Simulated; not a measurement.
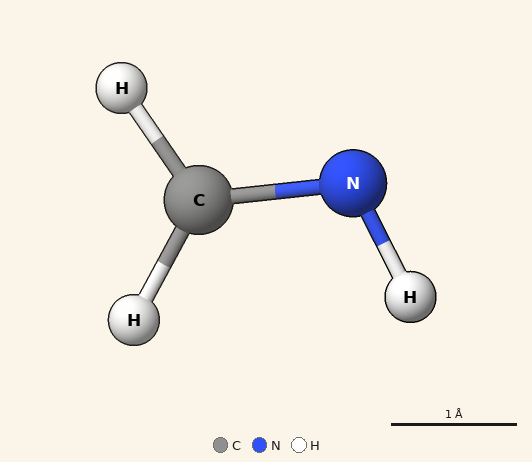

Ball-and-stick drawing of a structure. Every bond is drawn as one stick, whatever its order.

The computed structure is the end point of a PBE0-D4/def2-TZVP optimisation. No frequency run is at hand to confirm it as a minimum.

What does the picture show?

Formula CH₃N. The point group is Cs. All atoms lie on one plane. Coordination: 1 C trigonal planar; 1 N bent.

More results for the same structure follow; atom numbers are the same in all pictures, views and colours differ.

**Geometry**

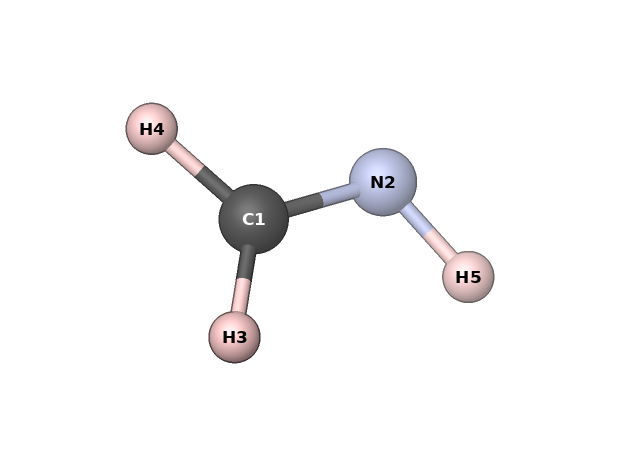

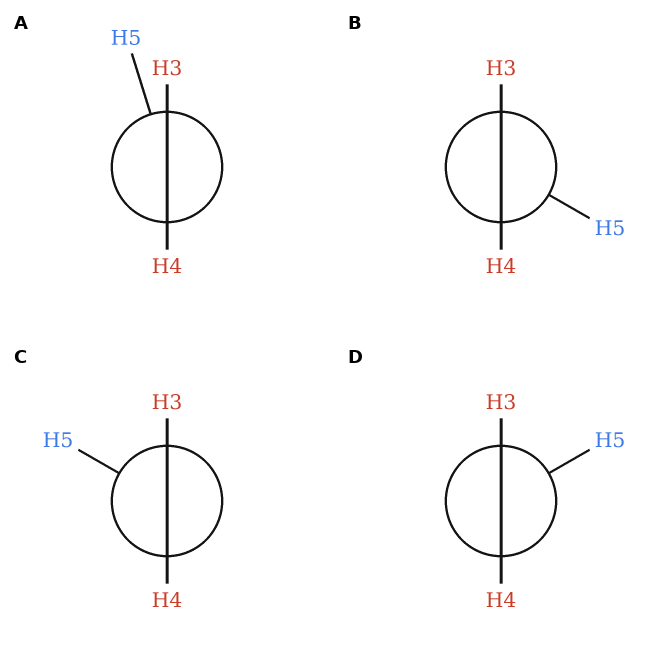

Depth is shown by fading: the farther an atom, the more it takes the colour of the background. Bonds that would overlap in a projection are set slightly apart. No frequency run is at hand to confirm it as a minimum.

Question: Which Newman projection shows the view along C1–N2, with C1 in front?

Answer: A. The torsion angle H3–C1–N2–H5 is 0°, synperiplanar (eclipsed).

**Dipole moment**

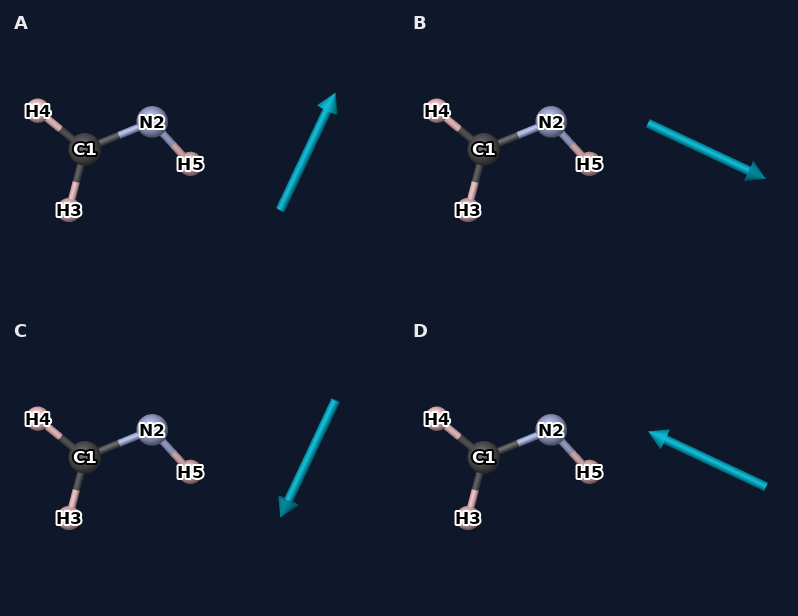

The same molecule four times, each with an arrow. No frequency run is at hand to confirm it as a minimum. Properties computed with RKS PBE0-D4/def2-TZVP.

Question: Which arrow points along the dipole moment, from the negative to the positive end?

Answer: C. The dipole moment is 2.01 D; it points from the side of N2 to the side of H3 (the outermost atoms at the two ends).

**Charges**

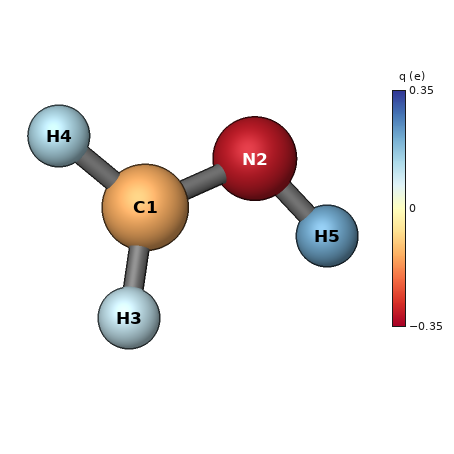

Atoms are coloured by their Mulliken charges. No frequency run is at hand to confirm it as a minimum. Level of theory: RKS PBE0-D4/def2-TZVP.

List the Mulliken charges.

```
atom  value (e)
  C1      −0.14
  N2      −0.31
  H3       0.11
  H4       0.13
  H5       0.21
```

**Electronic properties**

No frequency run is at hand to confirm it as a minimum. Properties computed with RKS PBE0-D4/def2-TZVPP.

Predict the main results.

- HOMO energy (Kohn–Sham orbital): −7.78 eV
- LUMO energy (Kohn–Sham orbital): −0.45 eV
- HOMO–LUMO gap: 7.33 eV

Mulliken values depend strongly on the basis set and can even reverse the polarity of a bond.

Wall-clock times with 5 atoms in the input: PBE0-D4/def2-TZVPP, 0.6 s; PBE0-D4/def2-TZVP, 5.5 s. They ran on 2 threads of Arm Neoverse V2. Launch command: `dft run in.yaml --threads 2 --pin off --events-out ev --progress --plain --max-ram 4352MiB`. The times give a sense of scale, and aren't a controlled comparison. The hosts were shared with other jobs. The program was a development build.
